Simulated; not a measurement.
## Band extrema and thermoelectric coefficients of GaAs (4H polytype, cell built by hand)

Aim: where do the bands of GaAs (4H polytype, cell built by hand) have their extrema, how heavy are electrons and holes, and what Seebeck coefficient follows?

Main program and level: unnamed code; DFT r2SCAN, scalar-relativistic, plane waves, PAW; PAW set soft_1.

## Step 1: The starting structure

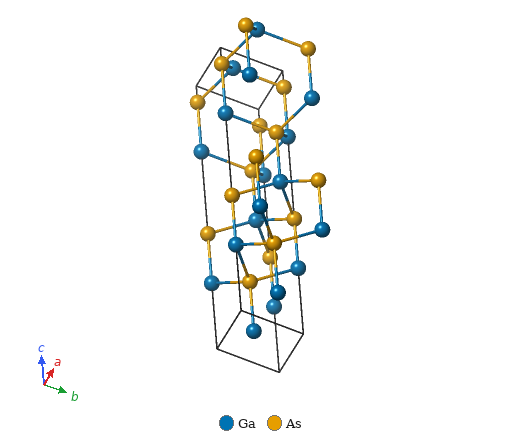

The cell as given, from a free direction (gallium blue, arsenic orange). 2×1×1 cells are drawn. Some periodic images of atoms are drawn too.

## Step 2: A first look on a coarse mesh

A cheap first run: it tells metal from semiconductor and sets the mesh and the occupations of what follows.

File input.yaml:

```yaml
crystal:
  lattice:
    - [3.998, 0.0, 0.0]
    - [-1.999, 3.46237, 0.0]
    - [0.0, 0.0, 13.057413]
  atoms:
    - { symbol: Ga, position: [0.666667, 0.333333, 0.0] }
    - { symbol: Ga, position: [0.0, 0.0, 0.25] }
    - { symbol: Ga, position: [0.333333, 0.666667, 0.5] }
    - { symbol: Ga, position: [0.0, 0.0, 0.75] }
    - { symbol: As, position: [0.666667, 0.333333, 0.1875] }
    - { symbol: As, position: [0.0, 0.0, 0.4375] }
    - { symbol: As, position: [0.333333, 0.666667, 0.6875] }
    - { symbol: As, position: [0.0, 0.0, 0.9375] }
kpoints:
  mp_grid: { grid: [6, 6, 2] }
hamiltonian:
  xc: r2scan
  pseudopotentials: { kind: paw, paw: { folder: soft_1 } }
scf:
  occupations: { method: gaussian, width: 0.1 }
output:
  forces: true
  stress: true
  eigenvalues: true
```

Command:

```bash
$ dft run input.yaml --threads 4 --pin off --max-ram 10240MiB --backend cpu --events-out ev --progress --plain --runs-dir out
```

Numbers of over 12 decimals in the logs are rounded to 6 here.

The log of the run:

```text
Warning: the atoms were moved onto the symmetric positions of the space group found under crystal.symmetry.tolerance 1.0e-5 (fractional; no operation is sought that the atoms, as they stand in a round, miss by more than twice it, and no atom is moved by as much as it), and the run uses the moved positions. Before a round's move an operation carried an atom to 4.00e-6 Å from where it should land, the largest such dist [...]
Engine: dft, x86_64-unknown-linux-gnu
Pseudopotentials: kind: paw
Pseudopotential: Ga, paw, valence charge 13, recommended cutoff 500 eV (meta_gga), soft_1/Ga.paw
Pseudopotential: As, paw, valence charge 15, recommended cutoff 500 eV (meta_gga), soft_1/As.paw
Functional definition: r2SCAN
  parameter k0 = 0.174
  parameter k1 = 0.065
  parameter a1 = 4.9479
  exchange = r2scan_x(k0 = k0, k1 = k1, a1 = a1)
  correlation = r2scan_c
Crystal: 8 atoms, lattice volume = 180.748 Å³
Basis set: ecut = 500 eV, 4613 PW (Γ), exchange–correlation on 120×120×384 points (64 copies of the dense FFT grid, shifted against one another)
Bands: 68, of which v1, the nominal top of the filled ones, is band 56 counted from 1 (55 counted from 0)
Symmetry: 12 space group operations
Space group: P63mc (ITA 186), of the structure as read, at distance tolerance 5.7e-5 Å
k-points: 14 of 72
Non-local potential: Ga, projectors of the file, l = 0: 2, l = 1: 2, l = 2: 3, l = 3: 1
Non-local potential: As, projectors of the file, l = 0: 2, l = 1: 2, l = 2: 3, l = 3: 1
PAW form: soft (Blöchl's): semilocal exchange-correlation on the pseudo side does not see the compensation charge
PAW frozen core: Ga, regenerated for the run's functional (the file was generated under x = pbe(κ = 0.804, μ = 0.219515), c = pbe(β = 0.066725))
PAW frozen core: As, regenerated for the run's functional (the file was generated under x = pbe(κ = 0.804, μ = 0.219515), c = pbe(β = 0.066725))
PAW one-centre angular grid: Ga, 590 points (default); XC on 160 Gauss nodes
PAW one-centre angular grid: As, 590 points (default); XC on 160 Gauss nodes
Initial density: superposition of atomic densities (chi_scale 0.1, normalization cell, long waves kept (reshape's long-wave potential 0.00 eV rms))
Initial wavefunctions: pseudopotential atomic-orbital guess
Functional: x = r2scan, c = r2scan; τ floored in thin density (d = 2e-4 eV/Å³)
iter 1 solved again at ethr=2.04e-3 eV; its pass at ethr=3.10e-3 eV (dr2=2.29e0 eV) is discarded
SCF iter   1: F=—  HF=-34622.996260 eV  |F-HF|=—  |Δ(HF+E_count)|=         —  Δρ=4.93e-2  dr2=2.29e0  dr2_τ=2.28e-2  ethr=2.04e-3  ⟨swp⟩=1.1  Hψ=4576  notcnv=0
preconditioner: auto → Resta (q_TF=auto, 2.519 Å⁻¹)  ε∞=3.2  [insulator: Δε(μ)=0.859 eV  Ē_g=15.718 eV  σ=0.100 eV  W_gap=1.00  n_scr=52 (ndim 8)  ℏωp=23.4 eV  f_vac=0.008  D(μ)=0.00/eV (n_scr^D=0)  ε∞_Penn≈3.2]
SCF iter   2: F=—  HF=-34623.016873 eV  |F-HF|=—  |Δ(HF+E_count)|=   2.06e-2  Δρ=2.68e-2  dr2=7.89e-1  dr2_τ=3.51e-3  ethr=2.04e-3  ⟨swp⟩=2.1  Hψ=1121  notcnv=0
SCF iter   3: F=—  HF=-34623.049838 eV  |F-HF|=—  |Δ(HF+E_count)|=   3.30e-2  Δρ=5.38e-3  dr2=5.25e-2  dr2_τ=6.98e-4  ethr=7.04e-4  ⟨swp⟩=2.4  Hψ=1602  notcnv=0
SCF iter   4: F=—  HF=-34623.001810 eV  |F-HF|=—  |Δ(HF+E_count)|=   4.80e-2  Δρ=2.46e-3  dr2=8.71e-3  dr2_τ=6.66e-5  ethr=4.69e-5  ⟨swp⟩=2.0  Hψ=1827  notcnv=0
SCF iter   5: F=—  HF=-34623.005632 eV  |F-HF|=—  |Δ(HF+E_count)|=   3.82e-3  Δρ=5.65e-4  dr2=3.54e-4  dr2_τ=1.39e-5  ethr=7.77e-6  ⟨swp⟩=2.0  Hψ=1456  notcnv=0
SCF iter   6: F=—  HF=-34623.005232 eV  |F-HF|=—  |Δ(HF+E_count)|=   4.00e-4  Δρ=2.27e-4  dr2=5.40e-5  dr2_τ=1.23e-6  ethr=3.16e-7  ⟨swp⟩=2.0  Hψ=1736  notcnv=0
SCF iter   7: F=—  HF=-34623.005321 eV  |F-HF|=—  |Δ(HF+E_count)|=   8.91e-5  Δρ=7.72e-5  dr2=8.74e-6  dr2_τ=1.16e-7  ethr=4.83e-8  ⟨swp⟩=2.0  Hψ=1736  notcnv=0
SCF iter   8: F=—  HF=-34623.005332 eV  |F-HF|=—  |Δ(HF+E_count)|=   1.08e-5  Δρ=1.54e-5  dr2=4.21e-7  dr2_τ=6.25e-9  ethr=7.81e-9  ⟨swp⟩=2.0  Hψ=1456  notcnv=0
SCF iter   9: F=-34623.005332 eV  HF=-34623.005332 eV  |F-HF|=1.88e-9  |Δ(HF+E_count)|=   3.01e-7  Δρ=3.49e-6  dr2=2.02e-8  dr2_τ=2.80e-10  ethr=8.93e-11  ⟨swp⟩=6.1  Hψ=4125  notcnv=0
SCF 1 converged in 9 iterations: F = -34623.005332 eV  dr2 = 2.02e-8
  greatest PAW one-centre occupation: 0.999 electrons in one spin orbital (limit 2), on the As atom at site 6 (counted from 0), in its partial waves of l = 2
SCF converged after 9 iterations
Free energy (F): -34623.005332 eV
Harris-Foulkes:  -34623.005332 eV  (|F-HF|=1.88e-9)
Internal energy: -34623.005332 eV  (E = F + TS)
E sigma→0 (E₀):  -34623.005332 eV
Fermi energy:    8.239274 eV
--- Per-component energies (eV) ---
  E_band       = -1353.885675
  E_kinetic    = 836.078310
  E_local      = -14661.128197  (includes V_loc(G=0)·N_el)
  E_nonlocal   = -1936.276752
  E_hartree    = 8553.124450
  E_xc         = -494.522686
  E_vxc        = -544.094845  (∫ρ·V_xc dr)
  E_paw        = -16125.384737  (= ΣΔE_a)
  E_vpaw       = -2183.204053  (= ΣTr[D̂ρ^β])
  E_aug_tail   = 0.000214  (compensation charges beyond the density's cutoff)
  E_vtau       = 28.483851  (kinetic-family band-sum trace: ∫τ·v_τ [+ j·A + Jᵃ·Aᵃ] dr)
  E_ewald      = -10786.454095
  E_core_change = -8.441838  (= ΣΔE_core)
  E_smearing   = -0.000000  (= −TS)
  E_closure    = 0.000000  (closes the sum)
  Σ components = -34623.005332   (vs F -34623.005332, Δ=0.00e0)
--- Forces (eV/Å), atoms counted from 1 ---
  atom   1  Ga    -0.00000000    -0.00000000    -0.05459125
  atom   2  Ga     0.00000000     0.00000000     0.04766861
  atom   3  Ga    -0.00000000     0.00000000    -0.05459125
  atom   4  Ga     0.00000000    -0.00000000     0.04766861
  atom   5  As     0.00000000     0.00000000     0.07650023
  atom   6  As    -0.00000000     0.00000000    -0.06958089
  atom   7  As     0.00000000    -0.00000000     0.07650023
  atom   8  As    -0.00000000    -0.00000000    -0.06958089
  max |Σ_I F_I| component: 6.59e-6 eV/Å
--- Stress (GPa, compression-positive) ---
        0.243259       0.000000      -0.000000
       -0.000000       0.243259      -0.000000
       -0.000000      -0.000000       0.789204
  P = ⅓ Tr σ = 0.4252 GPa (4.252 kbar)
--- Band table (eV; the first three rows and the last of 14) ---
  k-point 0: bands = [... 52 lower, 7.0279, 7.6513, 7.7157, 7.7157, 8.7563, 8.9110, 9.3778, 9.7067, ... 8 higher]
  k-point 1: bands = [... 52 lower, 7.4701, 7.4701, 7.4701, 7.4701, 9.0686, 9.0686, 9.8196, 9.8196, ... 8 higher]
  k-point 2: bands = [... 52 lower, 6.5140, 6.5512, 7.2494, 7.3695, 10.0145, 10.1587, 10.3561, 10.9139, ... 8 higher]
  k-point 13: bands = [... 52 lower, 5.2407, 5.2407, 5.5427, 5.5427, 10.2527, 10.2527, 11.4880, 11.4880, ... 8 higher]
```

Elapsed: 22 s, on 4 threads of Intel Xeon at 2.50GHz (Skylake/Cascade Lake), shared host; peak memory 0.93 GiB; 54 s of CPU time.

In the SCF lines HF is the Harris–Foulkes energy and dr2 the Hartree energy of the density residual, in eV; the loop may stop once dr2 is under the threshold and the program's other checks hold. Hψ counts applications of the Hamiltonian.

This step gave:

* free energy: -34623.0053 eV
* pressure: 0.4252 GPa
* energy per atom: -4327.8757 eV
* volume per atom: 22.59 Å³/atom
* VBM k: 0, 0, 0
* CBM k: 0, 0, 0
* gap on the ground-state mesh: 1.041 eV
* direct gap on the ground-state mesh: 1.041 eV

Force by atom:

| atom | x (eV/Å) | y (eV/Å) | z (eV/Å) | size |
| --- | --- | --- | --- | --- |
| Ga1 | 0.0000 | 0.0000 | -0.0546 | 0.0546 |
| Ga2 | 0.0000 | 0.0000 | 0.0477 | 0.0477 |
| Ga3 | 0.0000 | 0.0000 | -0.0546 | 0.0546 |
| Ga4 | 0.0000 | 0.0000 | 0.0477 | 0.0477 |
| As5 | 0.0000 | 0.0000 | 0.0765 | 0.0765 |
| As6 | 0.0000 | 0.0000 | -0.0696 | 0.0696 |
| As7 | 0.0000 | 0.0000 | 0.0765 | 0.0765 |
| As8 | 0.0000 | 0.0000 | -0.0696 | 0.0696 |

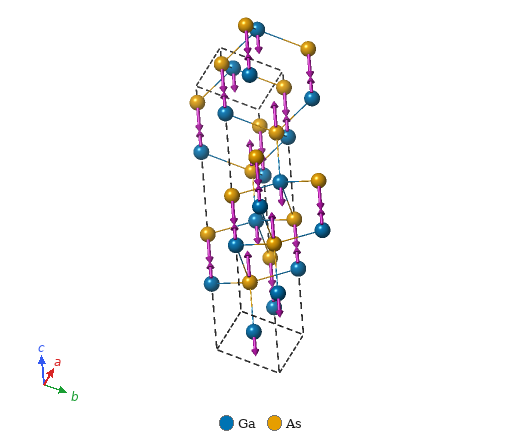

Force as arrows, the longest 0.0765 eV/Å. 2×1×1 cells are drawn. Some periodic images of atoms are drawn too.

The cell starts near rest (0.4 GPa), and the mesh shows a gap of 1.04 eV.

## Step 3: Relaxation

Gaps and masses hang on the geometry, which is therefore relaxed at this level first.

input.yaml: that of step 2 with these lines changed.

```diff
@@ -15,3 +15,3 @@
 kpoints:
-  mp_grid: { grid: [6, 6, 2] }
+  mp_grid: { grid: [9, 9, 2] }
 hamiltonian:
@@ -20,3 +20,3 @@
 scf:
-  occupations: { method: gaussian, width: 0.1 }
+  occupations: { method: gaussian, width: 0.02 }
 output:
@@ -25 +25,10 @@
   eigenvalues: true
+  write_density: true
+  write_potential: true
+  elf: true
+  volumetric_format: npy
+relax:
+  adjacent_minimum: "off"
+  f_tol: 0.005
+  max_steps: 80
+  cell: { stress_tol: 0.05 }
```

The log of the run:

```text
[...]
Crystal: 8 atoms, lattice volume = 180.748 Å³
Basis set: ecut = 500 eV, 4613 PW (Γ), exchange–correlation on 120×120×384 points (64 copies of the dense FFT grid, shifted against one another)
Bands: 68, of which v1, the nominal top of the filled ones, is band 56 counted from 1 (55 counted from 0)
Symmetry: 12 space group operations
[...]
k-points: 24 of 162
[...]
SCF iter   9: F=-34623.042949 eV  HF=-34623.042949 eV  |F-HF|=2.00e-9  |Δ(HF+E_count)|=   3.09e-7  Δρ=3.59e-6  dr2=2.14e-8  dr2_τ=3.05e-10  ethr=8.93e-11  ⟨swp⟩=9.4  Hψ=10664  notcnv=0
SCF 1 converged in 9 iterations: F = -34623.042949 eV  dr2 = 2.14e-8
[...]
relax step   1: F+E_penalty+E_count = -34623.04294929 eV  Δ(F+E_penalty+E_count) = +0.000e0 eV  max|allowed force component| = 7.886e-2 eV/Å  Δτ_max = 0.0000 Å  P = +0.426 GPa  Ω = 180.748 Å³  (9 SCF iters, dr2 threshold 1.00e-7 eV, accepted)
Crystal: 8 atoms, lattice volume = 181.712 Å³
Basis set: ecut = 500 eV, 4673 PW (Γ), exchange–correlation on 120×120×384 points (64 copies of the dense FFT grid, shifted against one another)
[...]
SCF iter   6: F=-34623.045604 eV  HF=-34623.045604 eV  |F-HF|=1.08e-8  |Δ(HF+E_count)|=   1.94e-7  Δρ=6.37e-6  dr2=1.03e-7  dr2_τ=9.94e-10  ethr=7.14e-10  ⟨swp⟩=9.0  Hψ=11404  notcnv=0
SCF 2 converged in 6 iterations: F = -34623.045604 eV  dr2 = 1.03e-7
relax step   2: F+E_penalty+E_count = -34623.04560391 eV  Δ(F+E_penalty+E_count) = -2.655e-3 eV  max|allowed force component| = 4.405e-2 eV/Å  Δτ_max = 0.0106 Å  P = +0.025 GPa  Ω = 181.712 Å³  energy of the carried Pulay correction = -2.430e-4 eV  (6 SCF iters, dr2 threshold 8.00e-7 eV, accepted)
Crystal: 8 atoms, lattice volume = 181.747 Å³
[...]
SCF iter   5: F=-34623.046373 eV  HF=-34623.046373 eV  |F-HF|=7.09e-8  |Δ(HF+E_count)|=   6.05e-8  Δρ=5.62e-6  dr2=5.62e-8  dr2_τ=5.86e-10  ethr=1.08e-10  ⟨swp⟩=9.1  Hψ=11533  notcnv=0
SCF 3 converged in 5 iterations: F = -34623.046373 eV  dr2 = 5.62e-8
relax step   3: F+E_penalty+E_count = -34623.04637252 eV  Δ(F+E_penalty+E_count) = -7.686e-4 eV  max|allowed force component| = 9.345e-3 eV/Å  Δτ_max = 0.0034 Å  P = +0.016 GPa  Ω = 181.747 Å³  energy of the carried Pulay correction = -2.516e-4 eV  (5 SCF iters, dr2 threshold 1.21e-7 eV, accepted)
[...]
relax step   4: F+E_penalty+E_count = -34623.04637857 eV  Δ(F+E_penalty+E_count) = -6.052e-6 eV  max|allowed force component| = 1.493e-3 eV/Å  Δτ_max = 0.0006 Å  P = +0.000 GPa  Ω = 181.786 Å³  energy of the carried Pulay correction = -2.617e-4 eV  (5 SCF iters, dr2 threshold 5.46e-9 eV, accepted)
[...]
SCF iter   5: F=-34623.046654 eV  HF=-34623.046654 eV  |F-HF|=3.64e-11  |Δ(HF+E_count)|=   2.01e-9  Δρ=1.58e-7  dr2=2.63e-11  dr2_τ=9.20e-13  ethr=1.00e-12  ⟨swp⟩=6.0  Hψ=7275  notcnv=0
SCF 5 converged in 5 iterations: F = -34623.046654 eV  dr2 = 2.63e-11
relax step   5: F+E_penalty+E_count = -34623.04665357 eV  Δ(F+E_penalty+E_count) = -2.750e-4 eV  max|allowed force component| = 1.485e-3 eV/Å  Δτ_max = 0.0000 Å  P = +0.001 GPa  Ω = 181.786 Å³  stress off target by 3.85e-3 GPa  SCF on the basis re-selected at this cell (its energy is not comparable with the rows above)  (5 SCF iters)
basis re-selected at this cell: Δ(F+E_penalty+E_count) = -2.750e-4 eV, ΔP = +0.001 GPa vs the last step (what re-selecting the basis moved, of the pressure what is left beyond the Pulay correction that the steps carried, after the strain that the cell walked since its last selection, with what the two solves' SCF thresholds leave and, on support functions, any second-order correction that the steps lacked; it is no m [...]
SCF converged after 5 iterations
Free energy (F): -34623.046654 eV
[...]
Internal energy: -34623.046654 eV  (E = F + TS)
E sigma→0 (E₀):  -34623.046654 eV
Fermi energy:    8.135337 eV
[...]
--- Forces (eV/Å), atoms counted from 1 ---
  atom   1  Ga     0.00000000     0.00000000     0.00148405
  atom   2  Ga    -0.00000000    -0.00000000     0.00079443
  atom   3  Ga     0.00000000    -0.00000000     0.00148405
  atom   4  Ga    -0.00000000     0.00000000     0.00079443
  atom   5  As    -0.00000000     0.00000000    -0.00117574
  atom   6  As    -0.00000000    -0.00000000    -0.00110625
  atom   7  As     0.00000000    -0.00000000    -0.00117574
  atom   8  As    -0.00000000     0.00000000    -0.00110625
  max |Σ_I F_I| component: 7.02e-6 eV/Å
--- Stress (GPa, compression-positive) ---
        0.003846      -0.000000      -0.000000
        0.000000       0.003846      -0.000000
       -0.000000      -0.000000      -0.003250
  P = ⅓ Tr σ = 0.0015 GPa (0.015 kbar)
--- Band table (eV; the first three rows and the last of 24) ---
  k-point 0: bands = [... 52 lower, 6.9614, 7.5499, 7.6457, 7.6457, 8.6247, 8.8687, 9.3257, 9.6387, ... 8 higher]
  k-point 1: bands = [... 52 lower, 7.4055, 7.4055, 7.4055, 7.4055, 9.0233, 9.0233, 9.7266, 9.7266, ... 8 higher]
  k-point 2: bands = [... 52 lower, 6.6931, 6.7225, 7.3759, 7.4822, 9.6148, 9.7596, 10.1039, 10.4635, ... 8 higher]
  k-point 23: bands = [... 52 lower, 5.1636, 5.1636, 5.4749, 5.4749, 10.1424, 10.1424, 11.3784, 11.3784, ... 8 higher]
--- Relaxed structure (4 steps of the walk, 4 accepted, 1 SCFs on fresh bases) ---
  F+E_penalty+E_count = -34623.04665357 eV   max|allowed force component| = 1.485e-3 eV/Å   (the final SCF, on the basis selected at the relaxed cell)
  cell:  # Å, volume = 181.7865 Å³
    - [3.998968, 0, 2.8474113613851348e-18]
    - [-1.999484, 3.463208, -1.423705680692566e-18]
    - [9.299605749707375e-18, 0, 13.126081]
  atoms:
    - { symbol: Ga, position: [0.666667, 0.333333, -0.000117507] }
    - { symbol: Ga, position: [1.6897770742831458e-19, 0, 0.250399] }
    - { symbol: Ga, position: [0.333333, 0.666667, 0.499882] }
    - { symbol: Ga, position: [1.68977707428314e-19, 0, 0.750399] }
    - { symbol: As, position: [0.666667, 0.333333, 0.187732] }
    - { symbol: As, position: [-2.172616334173876e-19, 0, 0.436986] }
    - { symbol: As, position: [0.333333, 0.666667, 0.687732] }
    - { symbol: As, position: [-2.172616334173874e-19, 0, 0.936986] }
```

It took 3.1 min on 4 threads; peak memory 1.1 GiB; 7.6 min of CPU time.

Step by step:

| step | energy less that of the first step (eV) | largest force component (eV/Å) | pressure (GPa) | volume (Å³) |
| --- | --- | --- | --- | --- |
| 1 | 0.0000 | 0.0789 | 0.43 | 180.75 |
| 2 | -0.0027 | 0.0440 | 0.03 | 181.71 |
| 3 | -0.0034 | 0.0093 | 0.02 | 181.75 |
| 4 | -0.0034 | 0.0015 | 0.00 | 181.79 |
| 5* | -0.0037 | 0.0015 | 0.00 | 181.79 |

Relaxation steps marked * repeat the geometry before them on a plane-wave basis chosen anew for their cell, so energy and pressure can jump there.

The run keeps the 12 symmetry operations that it works with, so distortions that break them were not tested.

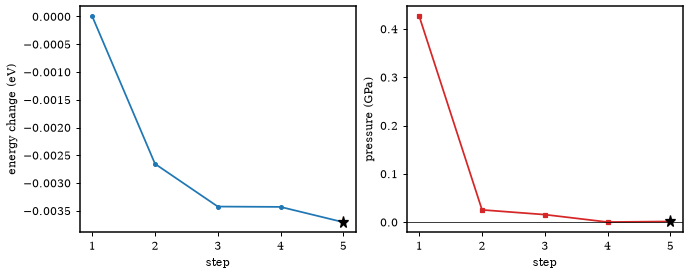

Energy and pressure along the relaxation. Stars mark steps on a basis chosen anew.

| conventional cell, symmetrised | before | after | change |
| --- | --- | --- | --- |
| a (Å) | 3.998 | 3.999 | +0.0 % |
| b (Å) | 3.998 | 3.999 | +0.0 % |
| c (Å) | 13.057 | 13.126 | +0.5 % |
| volume (Å³/atom) | 22.59 | 22.72 | +0.6 % |

This step gave:

```yaml
free_energy: -34623.0467 eV
pressure: 0.001481 GPa
energy_per_atom: -4327.8808 eV
volume_per_atom: 22.72 Å³/atom
gap_on_the_ground_state_mesh: 0.9790 eV
direct_gap_on_the_ground_state_mesh: 0.9790 eV
```

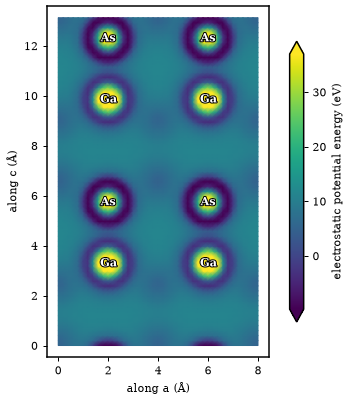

Electrostatic potential energy in the ac plane at fractional y = 0.000, with atoms of Ga and As within 0.2 Å of it. With pseudopotentials it is smooth inside the atoms' cores, unlike the true potential. The map starts off the cell's origin, so that atoms lie inside it.

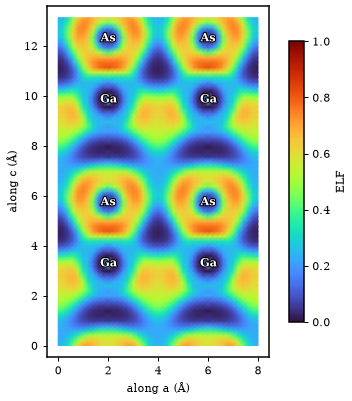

ELF in the ac plane at fractional y = 0.000, with atoms of Ga and As within 0.2 Å of it. It is the smooth field of the valence electrons, not physical close to the nuclei. The map starts off the cell's origin, so that atoms lie inside it.

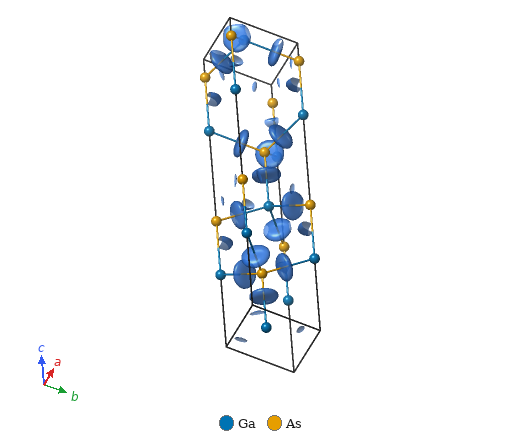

Surface of ELF = 0.73.

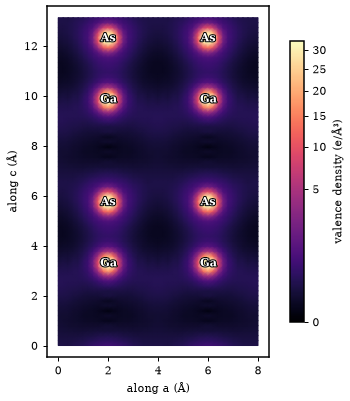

Valence density in the ac plane at fractional y = 0.000, with atoms of Ga and As within 0.2 Å of it. It is the smooth field of the valence electrons, not physical close to the nuclei. The map starts off the cell's origin, so that atoms lie inside it. The colour scale is stretched toward low values.

The cell grew by 0.6 % in volume. First to last step the energy falls by 0.004 eV, across changes of basis; the largest move, 0.007 Å, is that of As8 and 1 other atom alike.

(Part 1 of 3 ends here.)

[Launcher and loader lines and one remark on files are left out of these logs.]

[Logs are printed without paths, hosts, clocks, repeated set-up lines and the standing remarks that a program may print on its own settings, such as how far it seeks lower states.]

[Hosts, paths, dates, database ids (printed as entryN), source tags and the programs' standing remarks are cut or masked in the printed files.]
